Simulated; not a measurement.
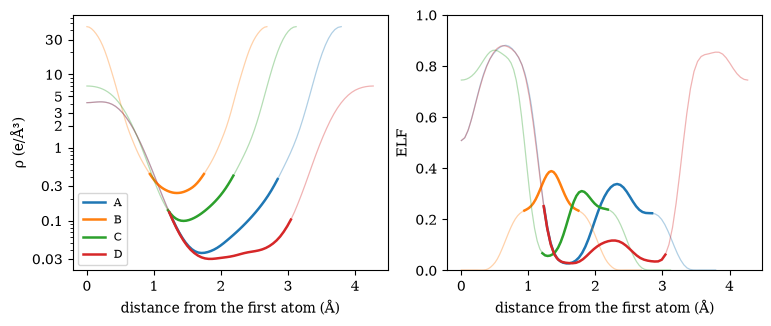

*KCaZn$_{4}$. Valence pseudo-density and ELF along straight lines between neighbouring atoms. Thin, pale parts lie inside the atomic spheres.*

Space group P6/mmm; a cell that goes back to a database of computed crystals (as listed there, or changed since), not necessarily the ambient phase; a generated structure, not necessarily the stable one; changed on purpose from its base cell (volume × 1.03, shape and atoms relaxed); computed without spin polarisation.

The calculation used DFT PBE, scalar-relativistic, plane waves, PAW.

Core electrons are frozen (PAW), and the valence fields are smoothed inside the atomic spheres.

Which curve belongs to which contact (Ca–Zn, K–Ca, K–Zn and Zn–Zn)? The first atom named is at distance zero.

Curve A: K–Zn (3.79 Å): the density is about 0.04 e/Å³ at the midpoint, with its minimum of 0.04 e/Å³ about 1.7 Å from K; the ELF is about 0.10 at the midpoint (no shared electron pair shows on this line). Curve B: Zn–Zn (2.68 Å): ρ at the midpoint is about 0.24 e/Å³; the ELF is about 0.40 at the midpoint. Curve C: Ca–Zn (3.12 Å): ρ is about 0.11 e/Å³ halfway; the ELF is about 0.15 at the midpoint; no localised pair shows between them. Curve D: K–Ca (4.27 Å): ρ is about 0.03 e/Å³ halfway; the ELF is about 0.10 at the midpoint (no localised pair shows between them).

Time and hardware: the PBE fixed-volume relaxation behind this (6 atoms in its input) took 2 min on one thread of Arm Neoverse V1, with a peak memory of 0.58 GiB. Command: `dft run input.yaml --threads 1 --pin off --max-ram 2560MiB --backend cpu --events-out ev --progress --plain --runs-dir out`. The host was shared with other jobs. The program was a development build.
